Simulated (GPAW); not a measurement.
# Eigenchannels: Sb chain with CO on top of one atom

The transmission of a Sb chain with CO on top of one atom is taken apart here into eigenchannels, independent ways through the junction (PBE in GPAW, DZP basis). They are numbered by size at each energy, so that one number can stand for different waves at different energies. The atoms stand where they were built, without relaxation. Spin–orbit coupling is left out. Both spins are treated alike.

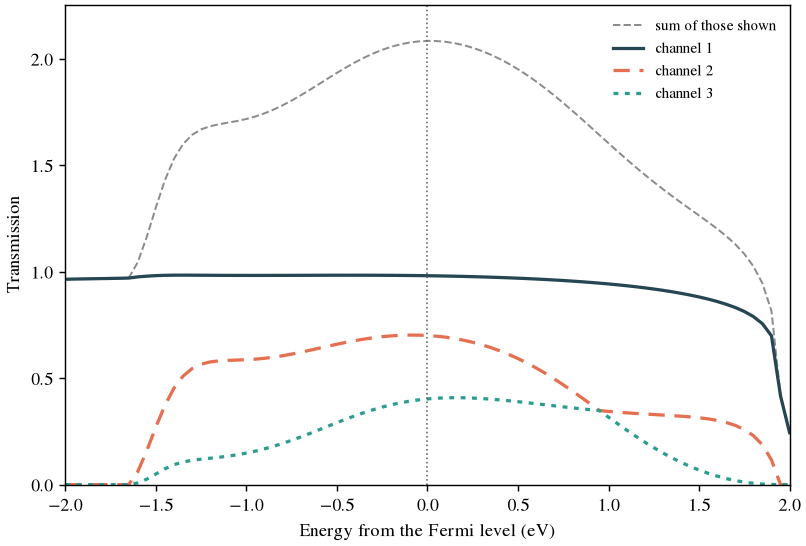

At the Fermi level channel 1, channel 2 and channel 3 pass 0.98, 0.70 and 0.40 of an electron wave for each spin. In this window channel 2 passes more than a tenth only between −1.55 and 1.90 eV. The leads are straight, evenly spaced chains, which a free chain of such atoms needn't be.

Values given without a source come from calculations.

The run (GPAW, transmission, PBE, LCAO, Sb9CO, 11 atoms, k-mesh 1×1×3, basis dzp, transverse mesh 1×1) took 40 s on 2 threads of Arm Neoverse V1, shared host.
